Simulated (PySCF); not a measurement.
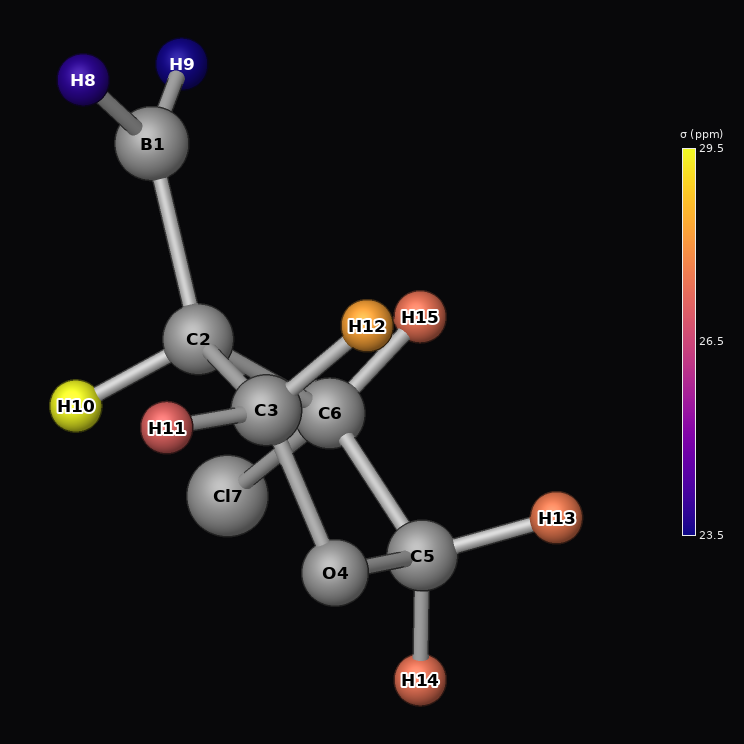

Atoms are coloured by their isotropic NMR shieldings (H only, the others grey). The geometry was computed by an optimisation with GFN2-xTB. No frequency run is at hand to confirm it as a minimum. Level of theory: GIAO PBE0/pcSseg-1 NMR shielding, non-relativistic, gas phase (PySCF 2.14.0).

List the isotropic NMR shieldings of the H atoms.

```tsv
atom	σ (ppm)
H8	23.82
H9	23.55
H10	29.47
H11	27.09
H12	28.25
H13	27.54
H14	27.40
H15	27.39
```

The geometry is semi-empirical. Around B such bond lengths and angles can be off by a tenth of an ångström or more and by several degrees, and values that hang on the shape move with them.

Cost: the PBE0/pcSseg-1 NMR shielding run behind this (15 atoms in its input) took 52 s (wall time) on one thread of Arm Neoverse N1, with a peak memory of 0.75 GiB. The host was shared, so the time is rough.
